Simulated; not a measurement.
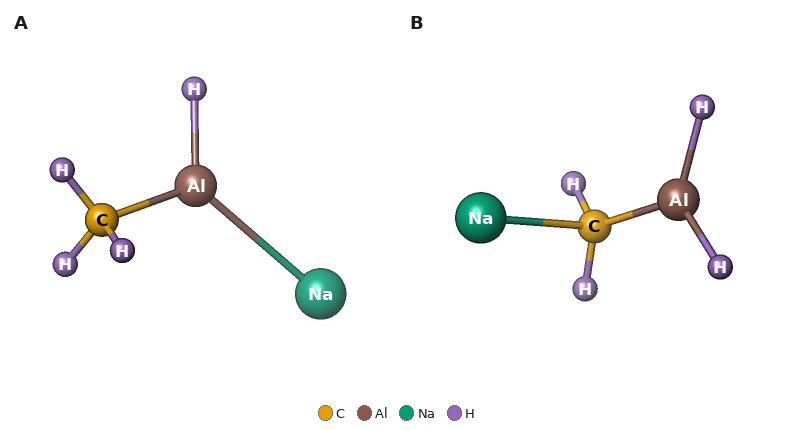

2 stationary structures of one formula. Geometries: PBE0-D4/def2-TZVP. Electronic energies: RHF-CCSD(T) (frozen core)/def2-TZVPP, without zero-point energy. No frequency run is at hand to confirm each as a minimum. Each is one conformer, not always the lowest.

> Rank them by energy, lowest first.

A is lowest; B lies 5.0 kcal/mol above it (Cs).

Give E(B) − E(A) in kcal/mol at these levels too: PBE-D4/def2-TZVPP; PBE0-D4/def2-TZVPP; RHF-CCSD(T) (frozen core)/def2-TZVPP; ωB97M-V/def2-TZVPP; r2SCAN-D4/def2-TZVPP; B3LYP-D4/def2-TZVPP; PBE0-D4/def2-TZVP.

```tsv
level	E(B) − E(A) (kcal/mol)
PBE-D4/def2-TZVPP	+6.9
PBE0-D4/def2-TZVPP	+7.9
RHF-CCSD(T) (frozen core)/def2-TZVPP	+5.0
ωB97M-V/def2-TZVPP	+4.6
r2SCAN-D4/def2-TZVPP	+4.2
B3LYP-D4/def2-TZVPP	+5.4
PBE0-D4/def2-TZVP	+7.8
```

Time and hardware: 14 timed runs behind this (inputs of 7 atoms) needed 2.1 to 27 s of wall time each (median 4.4 s), on 2 threads of Arm Neoverse V1. The hosts were shared with other jobs. The program was a development build.
